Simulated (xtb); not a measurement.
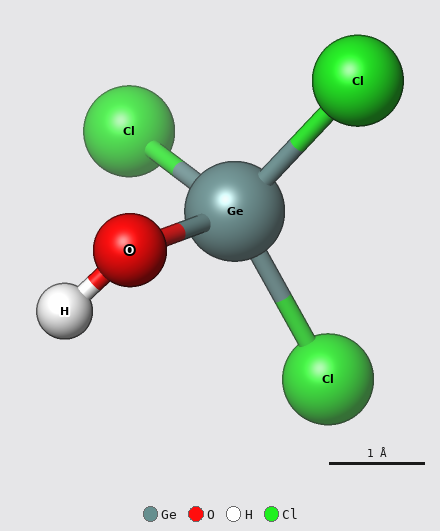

**Figure 1.** The structure as given in the input (ball-and-stick view, seen at a tilt). Sticks mark near contacts. Bond lengths as drawn: Cl–Ge 2.09 to 2.12 Å, Ge–O 1.74 Å and H–O 0.96 Å.

## Energy and gradient calculation of GeHCl3O

GeHCl3O (Ge(OH)Cl3), multiplicity 3, computed with GFN2-xTB (xtb 6.7.1).

The geometry is that of the parent species in another charge or spin state. The geometry comes from this level: GFN2-xTB.

What the program printed
```
* xtb version 6.7.1
   ID    Z sym.   atoms
    1   32 Ge     1
    2    8 O      2
    3    1 H      3
    4   17 Cl     4-6

           -------------------------------------------------
          |                Calculation Setup                |
           -------------------------------------------------

          program call               : xtb --gfn 2 --grad -- geom.xyz
          coordinate file            : geom.xyz
          omp threads                :                     1

           -------------------------------------------------
          |                 G F N 2 - x T B                 |
           -------------------------------------------------

      * Hamiltonian:
        H0-scaling (s, p, d)           1.850000    2.230000    2.230000
        zeta-weighting                 0.500000
      * Dispersion:
        s8                             2.700000
        a1                             0.520000
        a2                             5.000000
        s9                             5.000000
      * Repulsion:
        kExp                           1.500000    1.000000
        rExp                           1.000000
      * Coulomb:
        alpha                          2.000000
        third order                    shell-resolved
        anisotropic                    true
        a3                             3.000000
        a5                             4.000000
        cn-shift                       1.200000
        cn-exp                         4.000000
        max-rad                        5.000000

          ...................................................
          :                      SETUP                      :
          :.................................................:
          :  # basis functions                  45          :
          :  # atomic orbitals                  41          :
          :  # shells                           15          :
          :  # electrons                        32          :
          :  max. iterations                   250          :
          :  Hamiltonian                  GFN2-xTB          :
          :  restarted?                      false          :
          :  GBSA solvation                  false          :
          :  PC potential                    false          :
          :  electronic temp.          300.0000000     K    :
          :  accuracy                    1.0000000          :
          :  -> integral cutoff          0.2500000E+02      :
          :  -> integral neglect         0.1000000E-07      :
          :  -> SCF convergence          0.1000000E-05 Eh   :
          :  -> wf. convergence          0.1000000E-03 e    :
          :  Broyden damping             0.4000000          :
          :  net charge                          0          :
          :  unpaired electrons                  2          :
          ...................................................

 iter      E             dE          RMSdq      gap      omega  full diag
   1    -19.3730584 -0.193731E+02  0.881E+00    3.14       0.0  T
   2    -19.2830695  0.899889E-01  0.948E+00    3.13       1.0  T
   3    -20.0914216 -0.808352E+00  0.513E+00    4.19       1.0  T
   4    -20.1234648 -0.320432E-01  0.439E+00    4.19       1.0  T
   5    -20.0722941  0.511707E-01  0.510E+00    4.27       1.0  T
   6    -20.1287837 -0.564896E-01  0.263E+00    4.38       1.0  T
   7    -20.1387240 -0.994031E-02  0.277E+00    4.40       1.0  T
   8    -20.1452796 -0.655558E-02  0.189E+00    4.40       1.0  T
   9    -20.1381561  0.712346E-02  0.213E+00    4.42       1.0  T
  10    -20.1453497 -0.719354E-02  0.158E+00    4.42       1.0  T
  11    -20.1543839 -0.903426E-02  0.500E-01    4.44       1.0  T
  12    -20.1548353 -0.451402E-03  0.369E-01    4.44       1.0  T
  13    -20.1536892  0.114612E-02  0.635E-01    4.45       1.0  T
  14    -20.1552797 -0.159047E-02  0.807E-02    4.45       1.0  T
  15    -20.1551867  0.930466E-04  0.160E-01    4.45       1.0  T
  16    -20.1552307 -0.440547E-04  0.118E-01    4.45       1.0  T
  17    -20.1552726 -0.418629E-04  0.607E-02    4.45       1.0  T
  18    -20.1552814 -0.880733E-05  0.362E-02    4.45       1.1  T
  19    -20.1552845 -0.310428E-05  0.232E-02    4.45       1.8  T
  20    -20.1552785  0.595208E-05  0.440E-02    4.45       1.0  T
  21    -20.1552861 -0.754988E-05  0.904E-03    4.45       4.5  T
  22    -20.1552863 -0.184424E-06  0.562E-03    4.45       7.3  T
  23    -20.1552863 -0.771691E-07  0.308E-03    4.45      13.3  T
  24    -20.1552864 -0.179607E-07  0.233E-03    4.45      17.5  T
  25    -20.1552863  0.301745E-07  0.333E-03    4.45      12.3  T
  26    -20.1552864 -0.388169E-07  0.132E-03    4.45      31.0  T
  27    -20.1552864 -0.577701E-08  0.549E-04    4.45      74.3  T
  28    -20.1552864 -0.912561E-09  0.215E-04    4.45     189.6  T

   *** convergence criteria satisfied after 28 iterations ***

         #    Occupation            Energy/Eh            Energy/eV
      -------------------------------------------------------------
         1        2.0000           -1.0836696             -29.4882
       ...           ...                  ...                  ...
        11        1.9995           -0.4730941             -12.8735
        12        1.9908           -0.4704002             -12.8002
        13        1.9557           -0.4688730             -12.7587
        14        1.8554           -0.4676437             -12.7252
        15        1.7388           -0.4669431             -12.7062
        16        1.4599           -0.4658025             -12.6751
        17        1.0000           -0.2643689              -7.1938 (HOMO)
        18                         -0.1007070              -2.7404 (LUMO)
        19                         -0.1003798              -2.7315
        20                         -0.0865424              -2.3549
        21                         -0.0197390              -0.5371
        22                         -0.0191454              -0.5210
       ...                                ...                  ...
        41                          1.1546627              31.4200
      -------------------------------------------------------------
                  HL-Gap            0.1636619 Eh            4.4535 eV
             Fermi-level           -0.3242466 Eh           -8.8232 eV

 transition dipole moment (au) for excitation:          16          17
     X       Y       Z
   0.0445  -0.0239  -0.0003  total (au/Debye):    0.051   0.129
 dE (eV)             :    5.481
 oscillator strength :  0.48579E-03

 SCC (total)                   0 d,  0 h,  0 min,  0.010 sec
 SCC setup                      ...        0 min,  0.000 sec (  0.613%)
 Dispersion                     ...        0 min,  0.000 sec (  0.159%)
 classical contributions        ...        0 min,  0.000 sec (  0.079%)
 integral evaluation            ...        0 min,  0.001 sec ( 10.948%)
 iterations                     ...        0 min,  0.006 sec ( 57.424%)
 molecular gradient             ...        0 min,  0.002 sec ( 16.002%)
 printout                       ...        0 min,  0.002 sec ( 14.721%)

         :::::::::::::::::::::::::::::::::::::::::::::::::::::
         ::                     SUMMARY                     ::
         :::::::::::::::::::::::::::::::::::::::::::::::::::::
         :: total energy             -20.124886064621 Eh    ::
         :: gradient norm              0.155275684287 Eh/a0 ::
         :: HOMO-LUMO gap              4.453466583606 eV    ::
         ::.................................................::
         :: SCC energy               -20.155281706668 Eh    ::
         :: -> isotropic ES            0.010817105358 Eh    ::
         :: -> anisotropic ES         -0.001993501082 Eh    ::
         :: -> anisotropic XC         -0.009879743279 Eh    ::
         :: -> dispersion             -0.006218325875 Eh    ::
         :: repulsion energy           0.030395642047 Eh    ::
         :: add. restraining           0.000000000000 Eh    ::
         :: total charge              -0.000000000001 e     ::
         :::::::::::::::::::::::::::::::::::::::::::::::::::::

           -------------------------------------------------
          |                Property Printout                |
           -------------------------------------------------

    * Orbital Energies and Occupations

         #    Occupation            Energy/Eh            Energy/eV
      -------------------------------------------------------------
         1        2.0000           -1.0836696             -29.4882
       ...           ...                  ...                  ...
         5        2.0000           -0.6551292             -17.8270
         6        2.0000           -0.5720030             -15.5650
         7        2.0000           -0.5153347             -14.0230
         8        2.0000           -0.5137434             -13.9797
         9        2.0000           -0.4970937             -13.5266
        10        2.0000           -0.4847056             -13.1895
        11        1.9995           -0.4730941             -12.8735
        12        1.9908           -0.4704002             -12.8002
        13        1.9557           -0.4688730             -12.7587
        14        1.8554           -0.4676437             -12.7252
        15        1.7388           -0.4669431             -12.7062
        16        1.4599           -0.4658025             -12.6751
        17        1.0000           -0.2643689              -7.1938 (HOMO)
        18                         -0.1007070              -2.7404 (LUMO)
        19                         -0.1003798              -2.7315
        20                         -0.0865424              -2.3549
        21                         -0.0197390              -0.5371
        22                         -0.0191454              -0.5210
        23                         -0.0189724              -0.5163
        24                         -0.0187488              -0.5102
        25                         -0.0186370              -0.5071
        26                         -0.0183354              -0.4989
        27                         -0.0181387              -0.4936
        28                         -0.0180800              -0.4920
       ...                                ...                  ...
        41                          1.1546627              31.4200
      -------------------------------------------------------------
                  HL-Gap            0.1636619 Eh            4.4535 eV
             Fermi-level           -0.3242466 Eh           -8.8232 eV

     #   Z          covCN         q      C6AA      α(0)
     1  32 Ge       3.234     0.381   188.981    25.910
     2   8 O        1.587    -0.498    22.886     6.456
     3   1 H        0.809     0.315     0.678     1.293
     4  17 Cl       0.817    -0.074   101.369    15.402
     5  17 Cl       0.817    -0.075   101.408    15.405
     6  17 Cl       0.818    -0.048   100.580    15.342

 Mol. C6AA /au·bohr⁶  :       2426.059077
 Mol. C8AA /au·bohr⁸  :     121933.099999
 Mol. α(0) /au        :         79.807647

Wiberg/Mayer (AO) data.
largest (>0.10) Wiberg bond orders for each atom

 ---------------------------------------------------------------------------
     #   Z sym  total        # sym  WBO       # sym  WBO       # sym  WBO
 ---------------------------------------------------------------------------
     1  32 Ge   3.824 --     2 O    1.083     6 Cl   0.951     4 Cl   0.884
                             5 Cl   0.883
     2   8 O    2.115 --     1 Ge   1.083     3 H    0.869
     3   1 H    0.901 --     2 O    0.869
     4  17 Cl   1.182 --     1 Ge   0.884     5 Cl   0.122     6 Cl   0.115
     5  17 Cl   1.180 --     1 Ge   0.883     4 Cl   0.122     6 Cl   0.115
     6  17 Cl   1.233 --     1 Ge   0.951     4 Cl   0.115     5 Cl   0.115
 ---------------------------------------------------------------------------

Topologies differ in total number of bonds
Writing topology from bond orders to xtbtopo.mol

molecular dipole:
                 x           y           z       tot (Debye)
 q only:        0.191       0.351      -0.092
   full:        0.205       0.377       0.492       1.658
molecular quadrupole (traceless):
                xx          xy          yy          xz          yz          zz
 q only:       -0.896       0.602      -0.161       1.437       2.679       1.057
  q+dip:       -1.702       0.476      -1.149       1.666       3.097       2.850
   full:       -1.517       0.527      -0.884       1.785       3.322       2.402

           -------------------------------------------------
          | TOTAL ENERGY              -20.124886064621 Eh   |
          | GRADIENT NORM               0.155275684287 Eh/α |
          | HOMO-LUMO GAP               4.453466583606 eV   |
           -------------------------------------------------

------------------------------------------------------------------------
------------------------------------------------------------------------
 total:
 *  cpu-time:     0 d,  0 h,  0 min,  0.016 sec
 * ratio c/w:     1.000 speedup
 SCF:
 *  cpu-time:     0 d,  0 h,  0 min,  0.010 sec
 * ratio c/w:     1.000 speedup
```

Standard error
```
normal termination of xtb
```

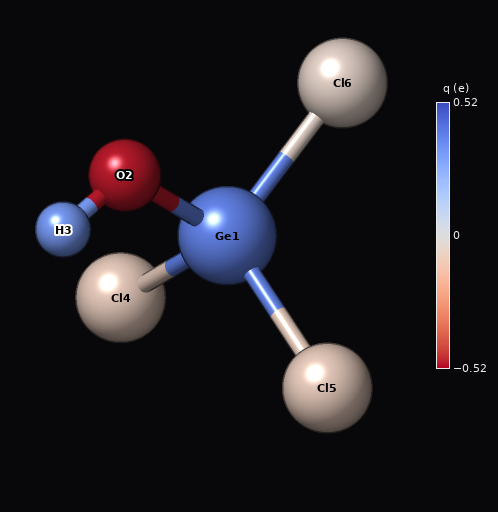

**Figure 2.** Mulliken charges, as the colour of each atom (ball-and-stick view, seen at a tilt; atoms are numbered from 1 in the order of the input). By element: Ge +0.38, O −0.50, H +0.31 and Cl −0.08 to −0.05 e.

This output came from the following input.

The input (geom.xyz)
```
6

Ge    -0.064500    -0.118980    -0.352320
O     -0.067620    -0.120220     1.392280
H      0.328260     0.616420     1.856270
Cl     1.946780    -0.111110    -1.025580
Cl    -1.075070     1.618730    -1.030890
Cl    -1.067850    -1.884850    -0.839760
```

File .CHRG
```
0
```

File .UHF
```
2
```

Run as:
```bash
xtb --gfn 2 --grad -- geom.xyz > xtb.out
```

Results in brief

```tsv
quantity	value
outcome	converged
electrons treated	32
total energy	−20.124886 hartree
dispersion energy	−0.006218 hartree
basis functions	45
largest force	4.548 eV/Å
dipole moment	1.66 D
hardware	1 thread of Intel Xeon (Granite Rapids), 128 GiB of memory available, shared host
peak memory	0.068 GiB
```
